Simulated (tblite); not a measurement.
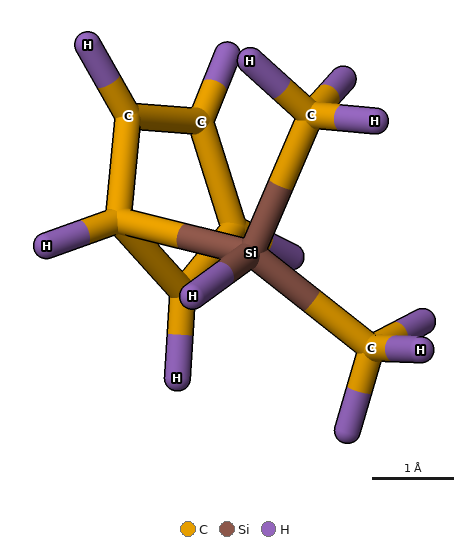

**Figure 1.** The starting structure (stick view, seen at a tilt).

# Saddle-point search of C$_{7}$H$_{12}$Si

- system: C$_{7}$H$_{12}$Si, SMILES C[SiH](C)C1C=CC=C1
- method: GFN2-xTB saddle search (eigenvector following) and harmonic vibrations, gas phase (tblite 0.8.0)

## Input
```
{"job": {"xc": "GFN2-xTB", "basis": "xTB", "kind": "saddle"}, "charge": 0, "multiplicity": 1}
C      1.483762     1.061274     0.799592
Si     0.800079    -0.656854     0.386074
C      1.589918    -1.156820    -1.287393
C     -1.258969    -0.870717    -0.413263
C     -1.587883     0.293473    -1.082704
C     -1.768244     1.317377    -0.141428
C     -1.559217     0.815361     1.119580
C     -1.160966    -0.546264     1.008150
H      1.284039     1.323665     1.832405
H      1.042582     1.831065     0.174302
H      2.557157     1.080700     0.648587
H      1.230534    -1.682490     1.354653
H      1.364149    -0.437405    -2.070636
H      1.261886    -2.130657    -1.638324
H      2.670450    -1.197607    -1.184946
H     -1.265389    -1.868269    -0.811348
H     -1.681585     0.398017    -2.149078
H     -2.035007     2.332309    -0.380129
H     -1.636902     1.359479     2.044011
H     -1.330393    -1.265637     1.791893
```

The first line tells a small driver script what to run in tblite; the rest is the geometry in Å.

Run on 1 CPU thread, shared host.

Launched with:
```bash
OMP_NUM_THREADS=1 python <driver script> task.json out
```

## Log
```
step      E/eV     max force
  0    -619.46110   0.0457
  1    -619.46300   0.0661
  2    -619.46715   0.0667
  3    -619.47153   0.0752
  4    -619.47580   0.0912
  5    -619.47995   0.0787
  6    -619.48414   0.0248
  7    -619.48719   0.0303
  8    -619.48965   0.0312
  9    -619.49142   0.0481
 10    -619.49239   0.0705
 11    -619.49330   0.1229
 12    -619.49427   0.0441
 13    -619.49278   0.2713
 14    -619.49474   0.0089
 15    -619.49528   0.0549
 16    -619.49507   0.0111
 17    -619.49536   0.0199
 18    -619.49564   0.0224
 19    -619.49590   0.0239
 20    -619.49615   0.0241
 21    -619.49640   0.0175
 22    -619.49678   0.0223
 23    -619.49721   0.0166
 24    -619.49779   0.0258
 25    -619.49835   0.0209
 26    -619.49896   0.0455
 27    -619.49863   0.0037
lowest wavenumbers (cm-1): -258.1 24.1 93.4 156.1 162.7 179.9
```

## Trajectory as extended XYZ (Å, eV, eV/Å), 11 of the 12 frames kept, from step=0 to step=27
```
20
Properties=species:S:1:pos:R:3:forces:R:3 step=0 energy=-619.46110
C     1.4838    1.0613    0.7996    0.0090   0.0030   0.0110
Si    0.8001   -0.6569    0.3861    0.0080  -0.0070   0.0310
C     1.5899   -1.1568   -1.2874   -0.0080   0.0000   0.0250
C    -1.2590   -0.8707   -0.4133   -0.0090   0.0030  -0.0230
C    -1.5879    0.2935   -1.0827   -0.0180   0.0030  -0.0110
C    -1.7682    1.3174   -0.1414   -0.0010   0.0020  -0.0050
C    -1.5592    0.8154    1.1196    0.0160  -0.0030  -0.0140
C    -1.1610   -0.5463    1.0082    0.0070  -0.0060  -0.0220
H     1.2840    1.3237    1.8324    0.0190   0.0290   0.0070
H     1.0426    1.8311    0.1743   -0.0060  -0.0170  -0.0030
H     2.5572    1.0807    0.6486    0.0080   0.0170  -0.0030
H     1.2305   -1.6825    1.3547    0.0400  -0.0210   0.0070
H     1.3641   -0.4374   -2.0706   -0.0240   0.0010   0.0320
H     1.2619   -2.1307   -1.6383   -0.0170   0.0010   0.0320
H     2.6705   -1.1976   -1.1849   -0.0070   0.0000   0.0070
H    -1.2654   -1.8683   -0.8113   -0.0040   0.0060  -0.0340
H    -1.6816    0.3980   -2.1491   -0.0380   0.0060  -0.0060
H    -2.0350    2.3323   -0.3801   -0.0070   0.0010   0.0050
H    -1.6369    1.3595    2.0440    0.0280  -0.0100  -0.0120
H    -1.3304   -1.2656    1.7919    0.0010  -0.0090  -0.0260
20
Properties=species:S:1:pos:R:3:forces:R:3 step=2 energy=-619.46715
C     1.4489    1.0869    0.7366   -0.0260  -0.0460  -0.0070
Si    0.7971   -0.6563    0.3747    0.0030   0.0030   0.0010
C     1.6138   -1.2262   -1.2603   -0.0180  -0.0020   0.0010
C    -1.2151   -0.8290   -0.4389   -0.0040   0.0230   0.0000
C    -1.5497    0.3672   -1.0666    0.0000   0.0010   0.0330
C    -1.7631    1.3408   -0.0874    0.0070  -0.0260   0.0130
C    -1.5838    0.7794    1.1598    0.0000  -0.0050  -0.0310
C    -1.1910   -0.5706    0.9985   -0.0040   0.0020  -0.0140
H     1.2878    1.3666    1.7703   -0.0130   0.0090   0.0450
H     0.9625    1.8313    0.1174   -0.0310   0.0280  -0.0370
H     2.5126    1.1337    0.5417    0.0630  -0.0010  -0.0220
H     1.2391   -1.6338    1.3913   -0.0040   0.0160  -0.0100
H     1.3710   -0.5541   -2.0798    0.0040  -0.0170   0.0130
H     1.3047   -2.2249   -1.5545    0.0030   0.0110   0.0110
H     2.6938   -1.2387   -1.1539    0.0070  -0.0020   0.0040
H    -1.2423   -1.8066   -0.8858    0.0020   0.0250   0.0070
H    -1.6291    0.5143   -2.1298    0.0030   0.0040   0.0250
H    -2.0318    2.3652   -0.2825    0.0060  -0.0190   0.0100
H    -1.6782    1.2854    2.1044    0.0010  -0.0170  -0.0200
H    -1.3474   -1.3304    1.7450    0.0020   0.0140  -0.0230
20
Properties=species:S:1:pos:R:3:forces:R:3 step=4 energy=-619.47580
C     1.4219    1.1177    0.6681   -0.0440  -0.0460   0.0260
Si    0.7955   -0.6454    0.3688    0.0110  -0.0090   0.0020
C     1.6328   -1.2916   -1.2268   -0.0130   0.0020  -0.0020
C    -1.1970   -0.7899   -0.4725   -0.0090   0.0210   0.0140
C    -1.5316    0.4343   -1.0473   -0.0030   0.0090   0.0350
C    -1.7643    1.3579   -0.0264    0.0080  -0.0280   0.0030
C    -1.5990    0.7378    1.1957    0.0010  -0.0090  -0.0290
C    -1.2015   -0.6010    0.9758   -0.0110   0.0000  -0.0210
H     1.2657    1.4261    1.6951   -0.0060   0.0030   0.0250
H     0.9230    1.8386    0.0323   -0.0360   0.0280  -0.0480
H     2.4828    1.1688    0.4638    0.0880   0.0090  -0.0220
H     1.2508   -1.5657    1.4339   -0.0060   0.0190  -0.0140
H     1.4028   -0.6599   -2.0816    0.0060  -0.0240   0.0210
H     1.3271   -2.3038   -1.4757    0.0030   0.0170   0.0110
H     2.7113   -1.3000   -1.1043   -0.0020  -0.0010   0.0020
H    -1.2210   -1.7454   -0.9654   -0.0020   0.0260   0.0070
H    -1.5962    0.6313   -2.1036    0.0030   0.0040   0.0270
H    -2.0349    2.3896   -0.1749    0.0060  -0.0210   0.0080
H    -1.7096    1.1979    2.1619    0.0010  -0.0170  -0.0230
H    -1.3586   -1.3971    1.6830    0.0030   0.0180  -0.0230
20
Properties=species:S:1:pos:R:3:forces:R:3 step=7 energy=-619.48719
C     1.3909    1.1609    0.5626   -0.0040   0.0030   0.0000
Si    0.7943   -0.6251    0.3530    0.0130  -0.0050  -0.0030
C     1.6615   -1.3875   -1.1725   -0.0110   0.0050   0.0010
C    -1.1657   -0.7266   -0.5192   -0.0080   0.0170   0.0140
C    -1.5076    0.5363   -1.0117   -0.0040   0.0010   0.0300
C    -1.7718    1.3779    0.0662    0.0070  -0.0260   0.0020
C    -1.6270    0.6692    1.2454    0.0010  -0.0060  -0.0260
C    -1.2227   -0.6452    0.9372   -0.0070   0.0080  -0.0190
H     1.2382    1.5131    1.5770    0.0010  -0.0030  -0.0170
H     0.8756    1.8450   -0.1034    0.0070  -0.0100   0.0050
H     2.4519    1.2188    0.3472   -0.0020   0.0020   0.0000
H     1.2567   -1.4535    1.4896   -0.0060   0.0130  -0.0130
H     1.4534   -0.8233   -2.0780    0.0040  -0.0140   0.0160
H     1.3566   -2.4149   -1.3483    0.0000   0.0090   0.0060
H     2.7367   -1.3901   -1.0257    0.0000   0.0000   0.0030
H    -1.1918   -1.6436   -1.0806    0.0000   0.0220   0.0100
H    -1.5481    0.8091   -2.0521    0.0020  -0.0010   0.0260
H    -2.0476    2.4159   -0.0096    0.0050  -0.0200   0.0050
H    -1.7652    1.0566    2.2395    0.0020  -0.0130  -0.0230
H    -1.3686   -1.4929    1.5833    0.0030   0.0170  -0.0180
20
Properties=species:S:1:pos:R:3:forces:R:3 step=9 energy=-619.49142
C     1.3800    1.1889    0.4889   -0.0050   0.0260   0.0030
Si    0.7940   -0.6066    0.3374    0.0130  -0.0020  -0.0020
C     1.6776   -1.4455   -1.1367   -0.0030   0.0130   0.0080
C    -1.1452   -0.6840   -0.5458   -0.0070   0.0160   0.0150
C    -1.4994    0.6000   -0.9820   -0.0020   0.0000   0.0280
C    -1.7835    1.3847    0.1298    0.0070  -0.0250  -0.0010
C    -1.6470    0.6195    1.2770    0.0000  -0.0070  -0.0240
C    -1.2354   -0.6739    0.9110   -0.0090   0.0090  -0.0140
H     1.1893    1.5862    1.4808    0.0090  -0.0130  -0.0450
H     0.8933    1.8443   -0.2270    0.0240  -0.0300   0.0290
H     2.4494    1.2353    0.3126   -0.0220   0.0060   0.0080
H     1.2575   -1.3732    1.5175   -0.0060   0.0100  -0.0140
H     1.4958   -0.9199   -2.0701   -0.0010  -0.0080   0.0060
H     1.3603   -2.4750   -1.2713   -0.0040  -0.0010   0.0010
H     2.7496   -1.4572   -0.9688   -0.0050   0.0030   0.0030
H    -1.1733   -1.5732   -1.1506   -0.0010   0.0180   0.0110
H    -1.5272    0.9223   -2.0084    0.0000  -0.0050   0.0230
H    -2.0662    2.4232    0.1031    0.0050  -0.0200   0.0010
H    -1.8026    0.9574    2.2865    0.0030  -0.0090  -0.0230
H    -1.3669   -1.5534    1.5159    0.0030   0.0180  -0.0140
20
Properties=species:S:1:pos:R:3:forces:R:3 step=14 energy=-619.49474
C     1.3805    1.2191    0.4008    0.0030   0.0050   0.0030
Si    0.7959   -0.5812    0.3200   -0.0010   0.0000   0.0000
C     1.6864   -1.5040   -1.0954   -0.0010  -0.0010  -0.0010
C    -1.1244   -0.6332   -0.5737    0.0010   0.0000  -0.0020
C    -1.4952    0.6709   -0.9407    0.0000   0.0000  -0.0020
C    -1.8007    1.3856    0.2076   -0.0010   0.0020   0.0010
C    -1.6698    0.5559    1.3117    0.0000   0.0000   0.0020
C    -1.2451   -0.7076    0.8782    0.0000  -0.0010   0.0010
H     1.0831    1.6933    1.3292   -0.0020   0.0010  -0.0080
H     0.9909    1.8183   -0.4147    0.0070  -0.0050   0.0010
H     2.4633    1.2463    0.3479   -0.0080   0.0000   0.0040
H     1.2585   -1.2766    1.5437    0.0010  -0.0010   0.0010
H     1.5237   -1.0294   -2.0586   -0.0010   0.0010  -0.0020
H     1.3571   -2.5353   -1.1769    0.0000   0.0000   0.0000
H     2.7554   -1.5191   -0.9117    0.0010   0.0000  -0.0010
H    -1.1518   -1.4865   -1.2277    0.0000  -0.0010  -0.0010
H    -1.5132    1.0504   -1.9468    0.0000   0.0010  -0.0020
H    -2.0939    2.4203    0.2383    0.0000   0.0010   0.0000
H    -1.8429    0.8340    2.3358    0.0000   0.0000   0.0020
H    -1.3576   -1.6211    1.4329    0.0000  -0.0020   0.0010
20
Properties=species:S:1:pos:R:3:forces:R:3 step=17 energy=-619.49536
C     1.3805    1.2187    0.3984    0.0040   0.0130   0.0000
Si    0.7960   -0.5817    0.3204    0.0000   0.0000   0.0000
C     1.6846   -1.5024   -1.0977    0.0000   0.0000   0.0000
C    -1.1255   -0.6333   -0.5726    0.0000   0.0000   0.0000
C    -1.4956    0.6712   -0.9380    0.0000   0.0000   0.0000
C    -1.7997    1.3852    0.2113    0.0000   0.0000   0.0010
C    -1.6681    0.5546    1.3145    0.0000  -0.0010   0.0010
C    -1.2436   -0.7087    0.8796    0.0000   0.0000   0.0000
H     1.0483    1.7082    1.3071    0.0030  -0.0050  -0.0190
H     1.0244    1.8056   -0.4416    0.0110  -0.0100   0.0120
H     2.4649    1.2428    0.3866   -0.0180   0.0020   0.0040
H     1.2611   -1.2774    1.5432    0.0000   0.0000   0.0000
H     1.5188   -1.0273   -2.0602    0.0000   0.0000   0.0000
H     1.3566   -2.5341   -1.1791    0.0000   0.0000   0.0000
H     2.7541   -1.5162   -0.9167    0.0000   0.0000   0.0000
H    -1.1530   -1.4861   -1.2271    0.0000   0.0000   0.0000
H    -1.5148    1.0515   -1.9439    0.0000   0.0010   0.0000
H    -2.0925    2.4201    0.2430    0.0000   0.0000   0.0010
H    -1.8398    0.8320    2.3391    0.0000  -0.0010   0.0010
H    -1.3565   -1.6227    1.4336    0.0000  -0.0010   0.0000
20
Properties=species:S:1:pos:R:3:forces:R:3 step=19 energy=-619.49590
C     1.3806    1.2188    0.3942    0.0040   0.0170   0.0000
Si    0.7962   -0.5818    0.3205    0.0000   0.0010   0.0000
C     1.6831   -1.5020   -1.0988    0.0000   0.0000   0.0000
C    -1.1263   -0.6323   -0.5721    0.0000   0.0010   0.0000
C    -1.4959    0.6729   -0.9346    0.0000   0.0000   0.0000
C    -1.7991    1.3848    0.2163    0.0000   0.0000   0.0010
C    -1.6670    0.5521    1.3178    0.0000  -0.0010   0.0000
C    -1.2424   -0.7104    0.8801    0.0000   0.0000   0.0000
H     1.0154    1.7235    1.2818    0.0060  -0.0070  -0.0220
H     1.0580    1.7927   -0.4683    0.0110  -0.0110   0.0160
H     2.4648    1.2407    0.4228   -0.0210   0.0030   0.0020
H     1.2632   -1.2763    1.5432    0.0000   0.0000   0.0000
H     1.5142   -1.0277   -2.0612    0.0000  -0.0010   0.0000
H     1.3566   -2.5343   -1.1789    0.0000   0.0000   0.0000
H     2.7530   -1.5138   -0.9204    0.0000   0.0000   0.0000
H    -1.1537   -1.4840   -1.2281    0.0000   0.0010  -0.0010
H    -1.5160    1.0551   -1.9398    0.0000   0.0010   0.0010
H    -2.0915    2.4197    0.2499    0.0000   0.0000   0.0010
H    -1.8376    0.8277    2.3431    0.0000  -0.0010   0.0010
H    -1.3555   -1.6254    1.4325    0.0000  -0.0010  -0.0010
20
Properties=species:S:1:pos:R:3:forces:R:3 step=22 energy=-619.49678
C     1.3812    1.2212    0.3818    0.0030   0.0150   0.0000
Si    0.7970   -0.5798    0.3195    0.0000   0.0010   0.0000
C     1.6817   -1.5061   -1.0971    0.0000  -0.0010   0.0000
C    -1.1256   -0.6268   -0.5734    0.0000   0.0010   0.0000
C    -1.4962    0.6807   -0.9269    0.0000   0.0010   0.0010
C    -1.8002    1.3842    0.2289    0.0000  -0.0010   0.0010
C    -1.6674    0.5440    1.3246    0.0000  -0.0010   0.0000
C    -1.2412   -0.7150    0.8782    0.0000   0.0000  -0.0010
H     0.9655    1.7508    1.2317    0.0070  -0.0070  -0.0200
H     1.1129    1.7716   -0.5140    0.0080  -0.0100   0.0150
H     2.4618    1.2418    0.4741   -0.0180   0.0030   0.0000
H     1.2661   -1.2679    1.5452    0.0000   0.0010   0.0000
H     1.5109   -1.0362   -2.0613    0.0000  -0.0010   0.0000
H     1.3554   -2.5389   -1.1718    0.0000   0.0000   0.0010
H     2.7519   -1.5166   -0.9206    0.0000  -0.0010   0.0010
H    -1.1525   -1.4741   -1.2352    0.0000   0.0010   0.0000
H    -1.5169    1.0697   -1.9294    0.0000   0.0010   0.0010
H    -2.0935    2.4186    0.2695    0.0000  -0.0010   0.0020
H    -1.8380    0.8124    2.3519    0.0000  -0.0020   0.0000
H    -1.3529   -1.6338    1.4245    0.0000   0.0000  -0.0010
20
Properties=species:S:1:pos:R:3:forces:R:3 step=24 energy=-619.49779
C     1.3820    1.2284    0.3575    0.0020   0.0160   0.0000
Si    0.7984   -0.5735    0.3155    0.0010   0.0010   0.0000
C     1.6831   -1.5207   -1.0867   -0.0010   0.0000   0.0000
C    -1.1204   -0.6128   -0.5798   -0.0010   0.0020   0.0020
C    -1.4956    0.6991   -0.9146    0.0000   0.0000   0.0040
C    -1.8050    1.3838    0.2505    0.0010  -0.0030   0.0000
C    -1.6725    0.5271    1.3342    0.0000  -0.0010  -0.0030
C    -1.2423   -0.7233    0.8699   -0.0010   0.0020  -0.0020
H     0.9289    1.7806    1.1733    0.0090  -0.0100  -0.0220
H     1.1553    1.7546   -0.5641    0.0080  -0.0110   0.0180
H     2.4574    1.2512    0.4979   -0.0180   0.0040  -0.0010
H     1.2670   -1.2440    1.5515   -0.0010   0.0010  -0.0010
H     1.5182   -1.0619   -2.0573    0.0000  -0.0020   0.0020
H     1.3518   -2.5527   -1.1497    0.0000   0.0010   0.0010
H     2.7526   -1.5345   -0.9064    0.0000   0.0000   0.0010
H    -1.1466   -1.4503   -1.2543    0.0000   0.0030   0.0010
H    -1.5144    1.1033   -1.9112    0.0000   0.0000   0.0040
H    -2.1018    2.4166    0.3063    0.0000  -0.0030   0.0010
H    -1.8469    0.7795    2.3649    0.0000  -0.0020  -0.0020
H    -1.3491   -1.6507    1.4026    0.0000   0.0020  -0.0020
20
Properties=species:S:1:pos:R:3:forces:R:3 step=27 energy=-619.49863
C     1.3831    1.2335    0.3385   -0.0010   0.0000   0.0000
Si    0.7998   -0.5686    0.3125    0.0010   0.0000   0.0000
C     1.6837   -1.5315   -1.0791   -0.0010   0.0000   0.0000
C    -1.1165   -0.6018   -0.5843    0.0000   0.0010   0.0010
C    -1.4953    0.7133   -0.9045    0.0000   0.0000   0.0020
C    -1.8087    1.3831    0.2676    0.0000  -0.0010   0.0010
C    -1.6761    0.5139    1.3417    0.0000  -0.0010  -0.0010
C    -1.2428   -0.7295    0.8636    0.0000   0.0000  -0.0010
H     0.8969    1.8041    1.1210   -0.0020   0.0010  -0.0030
H     1.1955    1.7378   -0.6032    0.0020  -0.0010  -0.0020
H     2.4512    1.2606    0.5228    0.0000   0.0010   0.0020
H     1.2678   -1.2261    1.5559    0.0000   0.0010  -0.0010
H     1.5225   -1.0812   -2.0542    0.0000  -0.0010   0.0010
H     1.3485   -2.5627   -1.1331    0.0000   0.0000   0.0010
H     2.7527   -1.5477   -0.8964    0.0000  -0.0010   0.0000
H    -1.1420   -1.4314   -1.2684    0.0000   0.0020   0.0000
H    -1.5129    1.1291   -1.8962    0.0000   0.0010   0.0020
H    -2.1085    2.4143    0.3351    0.0000  -0.0010   0.0010
H    -1.8533    0.7539    2.3749    0.0000  -0.0010  -0.0010
H    -1.3457   -1.6633    1.3858    0.0000   0.0010  -0.0010
```

## Results in brief

```json
{"quantity": "outcome", "value": "converged"}
{"quantity": "total energy", "value": "−619.4986 eV"}
{"quantity": "point group", "value": "C1"}
{"quantity": "wall time", "value": "9.5 s"}
{"quantity": "peak memory", "value": "0.2 GiB"}
```

Hardware used: one thread of Arm Neoverse V1. The machine was shared with other jobs.
